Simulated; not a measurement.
**Geometry relaxation, with input and output: CH$_{8}$BN**

- system: CH$_{8}$BN
- method: RKS PBE/def2-SVP

The input holds or restrains some coordinates. It belongs to a series of runs on one base structure; here: pulled along the bonds that form and break, towards end A. Figures and captions count atoms from 1; the log counts them from 0 in places.

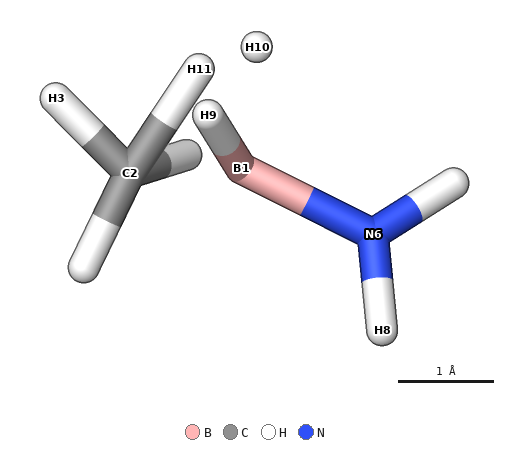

Figure 1. The starting structure (stick view, seen at a tilt; atoms are numbered from 1 in the order of the input).

Input file
```yaml
crystal:
  periodic: [false, false, false]
  atoms:
    - { symbol: B, position_ang: [0.0, 0.0, 0.0] }
    - { symbol: C, position_ang: [0.0, 0.0, 1.95] }
    - { symbol: H, position_ang: [-0.9996, -0.3092, 2.3205] }
    - { symbol: H, position_ang: [0.7676, -0.7111, 2.3205] }
    - { symbol: H, position_ang: [0.232, 1.0203, 2.3205] }
    - { symbol: "N", position_ang: [1.3423, 0.0, -0.775] }
    - { symbol: H, position_ang: [1.8089, -0.9179, -1.0268] }
    - { symbol: H, position_ang: [1.7937, 0.9179, -1.0532] }
    - { symbol: H, position_ang: [-1.0305, 0.0, -0.595] }
    - { symbol: H, position_ang: [-0.1908, -1.4011, 0.4698] }
    - { symbol: H, position_ang: [-0.1595, -1.1709, 1.3616] }
basis:
  gaussian: { orbitals: def2-SVP }
hamiltonian:
  xc: pbe
relax:
  f_tol: 0.15
  max_steps: 25
  restrain:
    - { distance: [0, 9], at: 2.39, k: 30.0 }
    - { distance: [10, 1], at: 2.31, k: 30.0 }
    - { distance: [0, 1], at: 1.6, k: 30.0 }
    - { distance: [10, 9], at: 0.66, k: 30.0 }
```

Run on 2 threads of Arm Neoverse V1, 24 GiB of memory available, shared host.

Command:
```bash
dft run input.yaml --threads 2 --pin off --max-ram 3072MiB --backend cpu --events-out ev --progress --plain --runs-dir out
```

What the program printed
```
The last accepted step is kept in [file] (removed where the run ends without a failure and the disk answers)
Engine: dft, aarch64-unknown-linux-gnu
Functional definition: PBE
  parameter kappa = 0.804
  parameter beta = 0.06672455060314922
  exchange = pbe_x(kappa = kappa, mu = beta*pi^2/3)
  correlation = pbe_c(beta = beta)
948 factors; their error is unknown
mean field evaluation 1: about -3311.6548 eV, gradient 7.0e1 eV
mean field evaluation 2: about -3271.1458 eV, gradient 1.3e2 eV
mean field evaluation 4: about -3322.4615 eV, gradient 1.2e1 eV
mean field evaluation 8: about -3322.8347 eV, gradient 7.9e-2 eV
mean field evaluation 16: about -3322.7996 eV, gradient 1.7e-5 eV
mean field -3322.79955613 eV, -122.1106314134 hartree, gradient 1.7e-5 eV, S^2 0.000000; 0 other end points of the search recorded, 0 dependent functions left out
the calculation of the forces begins
reference -3322.79959040 eV, -122.1106326728 hartree; 13, 13 occupied and 69, 69 virtual orbitals, 948 factors
relax step   1: F+E_penalty+E_count = -3322.79955613 eV  Δ(F+E_penalty+E_count) = +0.000e0 eV  max|allowed force component| = 2.772e0 eV/Å  E_restraint = 29.71140076 eV  max|allowed force component, restraints' pulls added| = 2.896e1 eV/Å  Δτ_max = 0.0000 Å  (27 SCF iters, accepted)
  distance B 0 - H 9 = 1.4900 Å
  distance H 10 - C 1 = 1.3201 Å
  distance B 0 - C 1 = 1.9500 Å
  distance H 10 - H 9 = 0.9216 Å
these checks for a lower state are left out or cut short: starts, cluster_reference, orbital_swaps, neighbouring_geometries, increment
948 factors; their error is unknown
mean field -3323.36644732 eV, -122.1314642802 hartree, gradient 1.2e-5 eV, S^2 0.000000; 0 other end points of the search recorded, 0 dependent functions left out
[... from here on the field's lines of each further geometry are left out, up to the last ...]
relax step   2: F+E_penalty+E_count = -3323.36644732 eV  Δ(F+E_penalty+E_count) = -5.669e-1 eV  max|allowed force component| = 2.178e0 eV/Å  E_restraint = 14.38176462 eV  max|allowed force component, restraints' pulls added| = 2.033e1 eV/Å  Δτ_max = 0.1949 Å  (33 SCF iters, accepted)
relax step   3: F+E_penalty+E_count = -3323.37695571 eV  Δ(F+E_penalty+E_count) = -1.051e-2 eV  max|allowed force component| = 5.119e0 eV/Å  E_restraint = 5.11838224 eV  max|allowed force component, restraints' pulls added| = 1.183e1 eV/Å  Δτ_max = 0.1949 Å  (34 SCF iters, accepted)
relax step   4: F+E_penalty+E_count = -3323.98586526 eV  Δ(F+E_penalty+E_count) = -6.089e-1 eV  max|allowed force component| = 3.945e0 eV/Å  E_restraint = 0.97564142 eV  max|allowed force component, restraints' pulls added| = 5.226e0 eV/Å  Δτ_max = 0.1949 Å  (27 SCF iters, accepted)
relax step   5: F+E_penalty+E_count = -3324.84744702 eV  Δ(F+E_penalty+E_count) = -8.616e-1 eV  max|allowed force component| = 2.196e0 eV/Å  E_restraint = 0.06578818 eV  max|allowed force component, restraints' pulls added| = 2.006e0 eV/Å  Δτ_max = 0.1984 Å  (27 SCF iters, accepted)
relax step   6: F+E_penalty+E_count = -3325.13054701 eV  Δ(F+E_penalty+E_count) = -2.831e-1 eV  max|allowed force component| = 1.717e0 eV/Å  E_restraint = 0.06053427 eV  max|allowed force component, restraints' pulls added| = 1.174e0 eV/Å  Δτ_max = 0.1999 Å  (32 SCF iters, accepted)
relax step   7: F+E_penalty+E_count = -3325.38487899 eV  Δ(F+E_penalty+E_count) = -2.543e-1 eV  max|allowed force component| = 1.608e0 eV/Å  E_restraint = 0.06991363 eV  max|allowed force component, restraints' pulls added| = 1.608e0 eV/Å  Δτ_max = 0.1982 Å  (32 SCF iters, accepted)
relax step   8: F+E_penalty+E_count = -3325.73344831 eV  Δ(F+E_penalty+E_count) = -3.486e-1 eV  max|allowed force component| = 1.875e0 eV/Å  E_restraint = 0.07265013 eV  max|allowed force component, restraints' pulls added| = 1.875e0 eV/Å  Δτ_max = 0.1969 Å  (33 SCF iters, accepted)
relax step   9: F+E_penalty+E_count = -3326.12267423 eV  Δ(F+E_penalty+E_count) = -3.892e-1 eV  max|allowed force component| = 1.462e0 eV/Å  E_restraint = 0.07082857 eV  max|allowed force component, restraints' pulls added| = 1.462e0 eV/Å  Δτ_max = 0.2000 Å  (27 SCF iters, accepted)
relax step  10: F+E_penalty+E_count = -3326.40312884 eV  Δ(F+E_penalty+E_count) = -2.805e-1 eV  max|allowed force component| = 1.462e0 eV/Å  E_restraint = 0.06774743 eV  max|allowed force component, restraints' pulls added| = 8.544e-1 eV/Å  Δτ_max = 0.2000 Å  (26 SCF iters, accepted)
relax step  11: F+E_penalty+E_count = -3326.56291541 eV  Δ(F+E_penalty+E_count) = -1.598e-1 eV  max|allowed force component| = 1.540e0 eV/Å  E_restraint = 0.06083047 eV  max|allowed force component, restraints' pulls added| = 4.057e-1 eV/Å  Δτ_max = 0.2000 Å  (27 SCF iters, accepted)
relax step  12: F+E_penalty+E_count = -3326.63404989 eV  Δ(F+E_penalty+E_count) = -7.113e-2 eV  max|allowed force component| = 1.585e0 eV/Å  E_restraint = 0.05819304 eV  max|allowed force component, restraints' pulls added| = 1.623e-1 eV/Å  Δτ_max = 0.2000 Å  (27 SCF iters, accepted)
the calculation of the forces begins
reference -3326.64838387 eV, -122.2520732239 hartree; 13, 13 occupied and 69, 69 virtual orbitals, 948 factors
relax step  13: F+E_penalty+E_count = -3326.64835076 eV  Δ(F+E_penalty+E_count) = -1.430e-2 eV  max|allowed force component| = 1.612e0 eV/Å  E_restraint = 0.05960451 eV  max|allowed force component, restraints' pulls added| = 1.333e-1 eV/Å  Δτ_max = 0.0768 Å  (26 SCF iters, accepted)
```

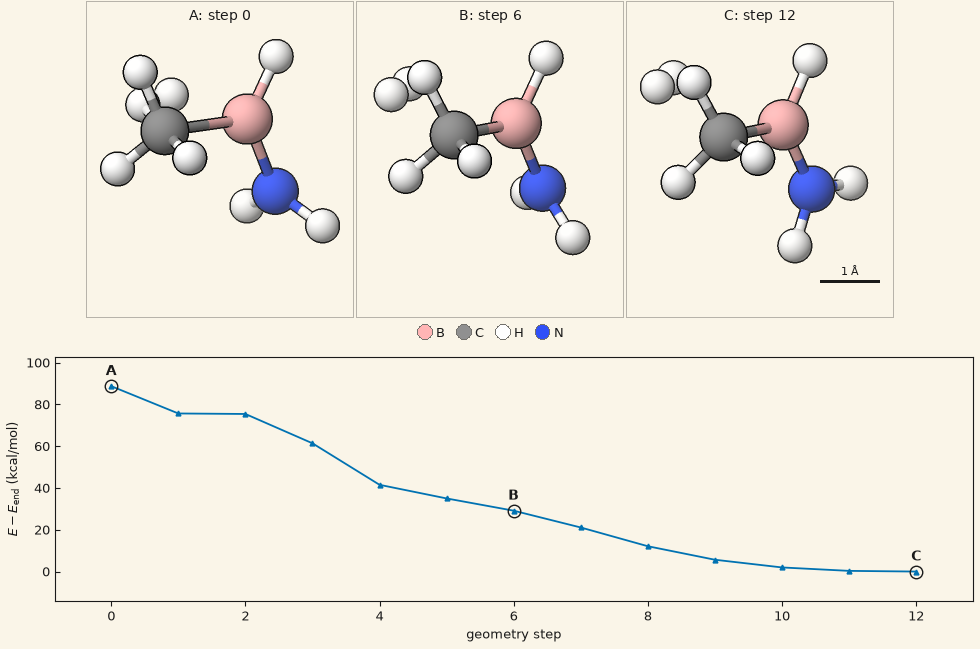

Figure 2. Frames of the restrained relaxation (ball-and-stick view, seen at a tilt) above the curves, on which the letters mark them (the first geometry is step 0 here and step 1 in the log).

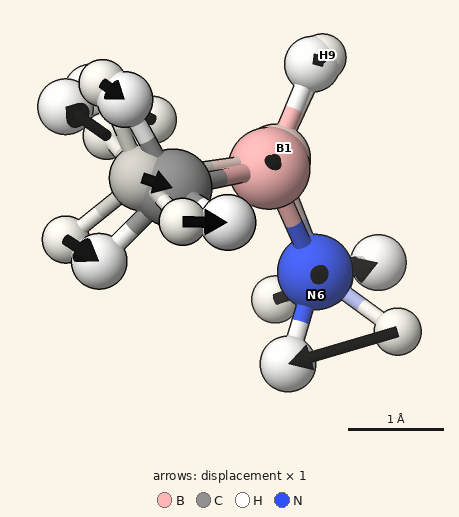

Figure 3. Start (faint) and end (solid) with the displacements as black arrows, at true length (ball-and-stick view, seen at a tilt). The two geometries are laid on each other by the best rigid fit. Over 12 geometry steps the energy falls by 88.8 kcal/mol. The largest force component goes from 2.8 to 1.6 eV/Å. The atom that moves furthest after the best rigid fit is H7 (1.21 Å). Largest moves by element: H 1.21 Å, C 0.34 Å, N 0.24 Å, B 0.19 Å. Among the contacts that change: C2–H11 1.320 → 2.320 Å, B1–C2 1.950 → 1.596 Å, H10–H11 0.922 → 0.722 Å, B1–N6 1.550 → 1.403 Å. Among the angles that change: H7–N6–H8 120.0° → 113.2°, B1–C2–H3 109.5° → 113.8°, B1–N6–H8 120.0° → 123.9°. (Atoms are counted from 1 in the order of the input.)

```
  distance B 0 - H 9 = 2.3976 Å
  distance H 10 - C 1 = 2.3198 Å
  distance B 0 - C 1 = 1.5956 Å
  distance H 10 - H 9 = 0.7217 Å
948 factors; their error is unknown
mean field -3326.64835076 eV, -122.2520720070 hartree, gradient 1.9e-5 eV, S^2 0.000000; 1 other end points of the search recorded, 0 dependent functions left out
the calculation of the forces begins
reference -3326.64838387 eV, -122.2520732239 hartree; 13, 13 occupied and 69, 69 virtual orbitals, 948 factors
Total energy: -3326.64838387 eV, -122.2520732239 hartree
Atom 0 at     0.063337     0.055029     0.154599 Å, force     0.056677     0.196935     0.222181 eV/Å
Atom 1 at     0.069807     0.268640     1.735861 Å, force     0.036638     0.299853    -0.124296 eV/Å
Atom 2 at    -0.867824    -0.049725     2.233268 Å, force     0.011029    -0.023031    -0.025637 eV/Å
Atom 3 at     0.923478    -0.223763     2.248978 Å, force    -0.000272     0.014208    -0.028929 eV/Å
Atom 4 at     0.176542     1.357368     1.941379 Å, force    -0.026284     0.040798     0.033998 eV/Å
Atom 5 at     1.252021     0.110682    -0.587781 Å, force     0.026031    -0.036487    -0.096357 eV/Å
Atom 6 at     1.276764    -0.002189    -1.601689 Å, force     0.002992     0.037993     0.030501 eV/Å
Atom 7 at     2.176889     0.241018    -0.174010 Å, force    -0.003618    -0.029626     0.017067 eV/Å
Atom 8 at    -0.970563    -0.076967    -0.480398 Å, force    -0.030763     0.018261    -0.000394 eV/Å
Atom 9 at    -0.281159    -2.278396     0.584516 Å, force    -0.093062    -0.991021    -1.612315 eV/Å
Atom 10 at    -0.255190    -1.973696     1.238177 Å, force     0.020632     0.472117     1.584180 eV/Å
Dipole moment:     0.365574     0.009290    -0.132751 e Å
```

Trajectory as extended XYZ (Å, eV, eV/Å), 13 frames, from step=1 to step=13
```
11
Properties=species:S:1:pos:R:3:forces:R:3 step=1 energy=-3322.79956
B     0.0000    0.0000    0.0000    2.7716  -2.1852   1.4158
C     0.0000    0.0000    1.9500   -0.0109   2.6199  -0.4700
H    -0.9996   -0.3092    2.3205   -0.1721   0.3275   0.3645
H     0.7676   -0.7111    2.3205    0.4434   0.3688   0.4981
H     0.2320    1.0203    2.3205    0.0093  -0.1084   0.3270
N     1.3423    0.0000   -0.7750   -1.0661   0.0194   0.9873
H     1.8089   -0.9179   -1.0268   -0.5518   1.7349   0.1813
H     1.7937    0.9179   -1.0532   -0.4161  -1.6317   0.4925
H    -1.0305    0.0000   -0.5950   -0.9160   0.4225   0.2522
H    -0.1908   -1.4011    0.4698   -0.2036  -1.3765  -1.4925
H    -0.1595   -1.1709    1.3616    0.1122  -0.1912  -2.5563
11
Properties=species:S:1:pos:R:3:forces:R:3 step=2 energy=-3323.36645
B     0.0320    0.1261    0.0457    1.6114  -2.0857   1.2783
C     0.0129    0.1140    1.9346   -0.3287  -1.7221  -1.7404
H    -0.9891   -0.2931    2.3182    0.6656   0.8931  -0.3523
H     0.7610   -0.6868    2.3169   -0.3681   1.4660  -0.3451
H     0.2384    1.0505    2.3357    0.4491   2.1775   1.3034
N     1.3352    0.0063   -0.7652   -0.9195   0.4120   0.9067
H     1.8004   -0.9037   -1.0232   -0.6214   1.4736   0.2562
H     1.7931    0.9048   -1.0503   -0.1668  -1.2268   0.3199
H    -1.0274    0.0074   -0.5833   -0.0305   0.4748   0.5259
H    -0.2140   -1.5730    0.5204   -0.3041  -1.4236  -1.7587
H    -0.1785   -1.3246    1.2434    0.0130  -0.4388  -0.3940
11
Properties=species:S:1:pos:R:3:forces:R:3 step=3 energy=-3323.37696
B     0.0632    0.2437    0.1044    0.6492  -2.9411   0.2931
C     0.0281    0.2194    1.9032   -0.8973  -5.1191  -2.2093
H    -0.9711   -0.2758    2.3052    1.1663   1.5274  -0.7923
H     0.7486   -0.6572    2.3035   -0.6076   2.2140  -0.8176
H     0.2477    1.0973    2.3592    0.7565   3.4250   1.9968
N     1.3243    0.0154   -0.7532   -0.8196   0.8867   1.0299
H     1.7905   -0.8875   -1.0183   -0.6990   1.2625   0.3767
H     1.7930    0.8935   -1.0480    0.0950  -0.8428   0.1468
H    -1.0173    0.0144   -0.5715    0.6051   0.9105   0.9697
H    -0.2411   -1.7290    0.5321   -0.4000  -1.9413  -4.0277
H    -0.2018   -1.5061    1.1763    0.1515   0.6182   3.0339
11
Properties=species:S:1:pos:R:3:forces:R:3 step=4 energy=-3323.98587
B     0.0818    0.2932    0.1595    0.3215  -2.9129  -0.6088
C     0.0381    0.2858    1.8496   -0.5515  -3.9455  -0.5328
H    -0.9417   -0.2305    2.2761    0.9890   1.5968  -0.9491
H     0.7365   -0.5960    2.2743   -0.4210   2.0883  -0.9945
H     0.2620    1.1635    2.3922    0.3503   1.6703   0.9712
N     1.3112    0.0374   -0.7261   -0.5885   0.8525   1.0529
H     1.7699   -0.8573   -1.0060   -0.6895   0.9582   0.3924
H     1.7967    0.8863   -1.0434    0.2130  -0.4120   0.0909
H    -0.9890    0.0498   -0.5345    0.5342   0.9327   1.0449
H    -0.2735   -1.9061    0.4945   -0.3063  -1.3082  -3.0536
H    -0.2278   -1.6983    1.1568    0.1488   0.4799   2.5866
11
Properties=species:S:1:pos:R:3:forces:R:3 step=5 energy=-3324.84745
B     0.0682    0.2214    0.1834    1.8993  -0.6948   0.0182
C     0.0467    0.3001    1.7939   -0.3158  -2.1957   0.7336
H    -0.9470   -0.1249    2.2114    0.8050   0.8790  -0.5950
H     0.7823   -0.5010    2.2116   -0.4446   1.2125  -0.6368
H     0.2716    1.2030    2.3692    0.1303   0.6313  -0.0530
N     1.3105    0.0723   -0.6644   -0.3739   0.2466   0.8045
H     1.7358   -0.8058   -0.9917   -0.4628   0.4036   0.1021
H     1.8024    0.9003   -1.0054    0.0792  -0.0953   0.1747
H    -0.9393    0.1391   -0.4259   -1.2277   0.1032  -0.2931
H    -0.3183   -2.0971    0.4648   -0.2489  -0.8284  -1.9244
H    -0.2486   -1.8794    1.1459    0.1599   0.3379   1.6692
11
Properties=species:S:1:pos:R:3:forces:R:3 step=6 energy=-3325.13055
B     0.0425    0.1965    0.1792    1.1373  -0.2876  -0.3136
C     0.0434    0.2886    1.7773   -0.0861  -1.2331   0.8076
H    -0.9451   -0.0941    2.2121    0.6829   0.6018  -0.4607
H     0.8161   -0.4587    2.1902   -0.4919   0.8983  -0.4706
H     0.2704    1.2363    2.2963    0.0305   0.3473  -0.1472
N     1.2783    0.0639   -0.6513   -0.0558   0.6440   0.4273
H     1.6386   -0.8129   -1.0487   -0.4631   0.4592  -0.1708
H     1.8957    0.8792   -0.8299   -0.1889  -0.7410   0.5387
H    -1.0091    0.1907   -0.4231   -0.4717  -0.2360  -0.0009
H    -0.2671   -2.1476    0.4552   -0.2249  -0.7913  -1.7173
H    -0.1995   -1.9138    1.1357    0.1318   0.3385   1.5076
11
Properties=species:S:1:pos:R:3:forces:R:3 step=7 energy=-3325.38488
B     0.0298    0.1614    0.1765    0.6964   0.1573  -0.4865
C     0.0459    0.2794    1.7640    0.1438  -0.3053   0.8282
H    -0.9390   -0.0642    2.2093    0.5628   0.3413  -0.3012
H     0.8517   -0.4119    2.1812   -0.5219   0.6044  -0.3097
H     0.2657    1.2722    2.2270   -0.0641  -0.0073  -0.2660
N     1.2601    0.0657   -0.6393    0.4282   1.0082   0.3409
H     1.5479   -0.7907   -1.1381   -0.3914   0.7738  -0.2601
H     1.9762    0.8523   -0.6508   -0.7712  -1.6075   0.5106
H    -1.0527    0.2007   -0.4131    0.0103  -0.5338   0.0915
H    -0.2457   -2.1985    0.4504   -0.2043  -0.7636  -1.4923
H    -0.1760   -1.9384    1.1259    0.1115   0.3326   1.3447
11
Properties=species:S:1:pos:R:3:forces:R:3 step=8 energy=-3325.73345
B     0.0346    0.1399    0.1782    0.5769   0.1593  -0.4938
C     0.0526    0.2871    1.7616    0.1687   0.3389   0.5363
H    -0.9257   -0.0343    2.2046    0.3098   0.1457  -0.1348
H     0.8619   -0.3680    2.1878   -0.2994   0.2989  -0.1296
H     0.2579    1.3041    2.1839   -0.0610  -0.1029  -0.2469
N     1.2525    0.0770   -0.6234    0.7514   0.6640   0.1933
H     1.4516   -0.7130   -1.2831   -0.3723   1.3834   0.1838
H     2.0509    0.7830   -0.4823   -1.1187  -1.8748   0.1311
H    -1.0535    0.1131   -0.4007    0.1301  -0.5509   0.0241
H    -0.2464   -2.2251    0.4519   -0.2033  -0.8294  -1.4485
H    -0.1724   -1.9358    1.1143    0.1179   0.3679   1.3848
11
Properties=species:S:1:pos:R:3:forces:R:3 step=9 energy=-3326.12267
B     0.0452    0.1047    0.1734    0.0546   0.2843  -0.0489
C     0.0650    0.3011    1.7534    0.0341   0.3444   0.3793
H    -0.9118    0.0024    2.2051    0.2342   0.0996  -0.0482
H     0.8666   -0.3455    2.1933   -0.2137   0.1779  -0.0643
H     0.2852    1.3271    2.1383   -0.0686  -0.0574  -0.2243
N     1.2423    0.0958   -0.5924    1.0189   0.3107  -0.2813
H     1.3754   -0.5640   -1.3926   -0.1801   1.2375   0.3690
H     2.0820    0.6970   -0.3443   -0.9534  -1.4622  -0.1192
H    -1.0265   -0.0172   -0.4160    0.1446  -0.4264   0.0246
H    -0.2614   -2.2541    0.4669   -0.1722  -0.9482  -1.3992
H    -0.1978   -1.9194    1.1077    0.1017   0.4398   1.4125
11
Properties=species:S:1:pos:R:3:forces:R:3 step=10 energy=-3326.40313
B     0.0321    0.0856    0.1662    0.3421   0.1528   0.0553
C     0.0640    0.3033    1.7429   -0.0354   0.4277   0.2361
H    -0.9075    0.0422    2.2192    0.1498   0.0852  -0.0081
H     0.8547   -0.3426    2.1895   -0.0996   0.0805   0.0024
H     0.3214    1.3404    2.0715   -0.1093  -0.0917  -0.1557
N     1.2388    0.1028   -0.5707    0.4237   0.1527  -0.3189
H     1.3389   -0.3872   -1.4788   -0.0699   0.8002   0.3870
H     2.0992    0.5865   -0.2340   -0.5577  -0.8544  -0.1710
H    -1.0134   -0.1087   -0.4303    0.0273  -0.2142  -0.0686
H    -0.2777   -2.2681    0.4928   -0.2352  -1.0045  -1.4208
H    -0.1863   -1.9262    1.1246    0.1641   0.4657   1.4623
11
Properties=species:S:1:pos:R:3:forces:R:3 step=11 energy=-3326.56291
B     0.0373    0.0637    0.1602    0.1584   0.1719   0.1337
C     0.0612    0.2979    1.7368    0.0101   0.3415   0.0078
H    -0.9029    0.0510    2.2270    0.0642   0.0270   0.0022
H     0.8568   -0.3294    2.1918   -0.0175   0.0377   0.0979
H     0.3128    1.3479    2.0160   -0.0731  -0.0442  -0.0838
N     1.2373    0.1108   -0.5702    0.2331   0.0504  -0.3768
H     1.3146   -0.2018   -1.5498   -0.0459   0.4057   0.3923
H     2.1222    0.4557   -0.1705   -0.2468  -0.3823  -0.1265
H    -0.9956   -0.1498   -0.4485   -0.0101  -0.0661  -0.0820
H    -0.2949   -2.2789    0.5364   -0.2917  -1.0534  -1.5050
H    -0.1846   -1.9392    1.1637    0.2191   0.5119   1.5403
11
Properties=species:S:1:pos:R:3:forces:R:3 step=12 energy=-3326.63405
B     0.0523    0.0452    0.1533    0.0447   0.3196   0.0717
C     0.0617    0.2871    1.7305    0.0334   0.1873  -0.1032
H    -0.8921    0.0164    2.2265    0.0435  -0.0413  -0.0160
H     0.8852   -0.2783    2.2126    0.0265   0.0081   0.1224
H     0.2479    1.3577    1.9698   -0.0192   0.0294  -0.0661
N     1.2446    0.1177   -0.5878   -0.1623  -0.0413   0.0896
H     1.2902   -0.0093   -1.5981    0.0101   0.0124  -0.0003
H     2.1518    0.2726   -0.1478    0.0913   0.0027  -0.0437
H    -0.9837   -0.1337   -0.4665    0.0045   0.0426  -0.0544
H    -0.2841   -2.2891    0.5820   -0.2111  -1.0546  -1.5851
H    -0.2097   -1.9585    1.2184    0.1386   0.5352   1.5850
11
Properties=species:S:1:pos:R:3:forces:R:3 step=13 energy=-3326.64835
B     0.0633    0.0550    0.1546    0.0567   0.1969   0.2222
C     0.0698    0.2686    1.7359    0.0366   0.2999  -0.1243
H    -0.8678   -0.0497    2.2333    0.0110  -0.0230  -0.0256
H     0.9235   -0.2238    2.2490   -0.0003   0.0142  -0.0289
H     0.1765    1.3574    1.9414   -0.0263   0.0408   0.0340
N     1.2520    0.1107   -0.5878    0.0260  -0.0365  -0.0964
H     1.2768   -0.0022   -1.6017    0.0030   0.0380   0.0305
H     2.1769    0.2410   -0.1740   -0.0036  -0.0296   0.0171
H    -0.9706   -0.0770   -0.4804   -0.0308   0.0183  -0.0004
H    -0.2812   -2.2784    0.5845   -0.0931  -0.9910  -1.6123
H    -0.2552   -1.9737    1.2382    0.0206   0.4721   1.5842
```

Summary

```csv
quantity,value
outcome,converged under the restraints of the input
total energy,−3326.6484 eV
mean-field energy,−3326.6484 eV
"largest force (length of the vector) at the end, held atoms and coordinates included",1.895 eV/Å
wall time,16 s (CPU time 31 s)
peak memory,0.12 GiB
```
